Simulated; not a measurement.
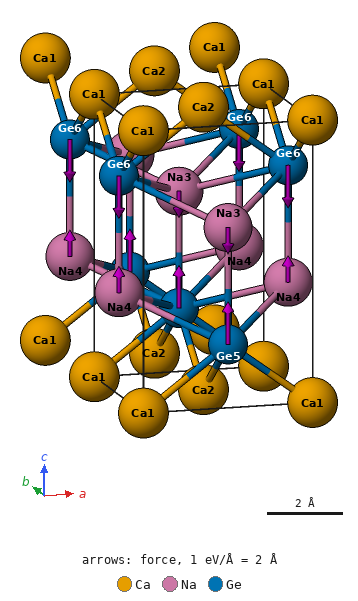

Starting geometry of crystalline NaCaGe (a generated structure, set up in P4/nmm) with the computed forces as purple arrows. The picture is a ball-and-stick view of the cell of the calculation, repeated 1 × 2 × 1 with one cell outlined, seen slightly off an axis.

The start is a swapped structure.

Computed with DFT, PAW plane waves, r2SCAN. (plane-wave cutoff 500 eV; k-point mesh 7 × 7 × 5; occupations fermi dirac; smearing width 0.1193 eV; no spin polarisation; atoms relaxed in a fixed cell; at most 40 steps)

Question: Is this structure relaxed? If not, where do the atoms go?

Answer: It isn't relaxed: the largest force vector, on Ge atoms, is 0.59 eV/Å. The atoms end up moving mostly along the starting forces (cosine between the two patterns 0.90). The largest moves, 0.16 Å, are those of Na3 and Na4. Na4 goes along +c. By element the largest moves are Na 0.16 Å, Ge 0.10 Å. Ca stays in place. The lattice vectors keep their values. Some distances before and after: Na3–Ge5 3.193 → 2.929 Å, Ca1–Ge5 2.917 → 2.979 Å, Na3–Ge6 3.486 → 3.504 Å. Bond angles that change, for instance: Ge5–Ca2–Ge5 107.3° → 104.1°. The space group stays P4/nmm (No. 129). After 3 accepted moves (4 points after the start) the energy has fallen by 21.9 meV per atom. The largest force component goes from 0.59 to 0.0017 eV/Å. 1 step only repeated the SCF at the same geometry.

Run time: the run behind this (6 atoms in its input) took 1.8 min on 2 threads (processor not recorded). Command: `dft run input.yaml --threads 2 --pin off --max-ram 2560MiB --backend cpu --events-out ev --progress --plain --runs-dir out`. The program was a development build.
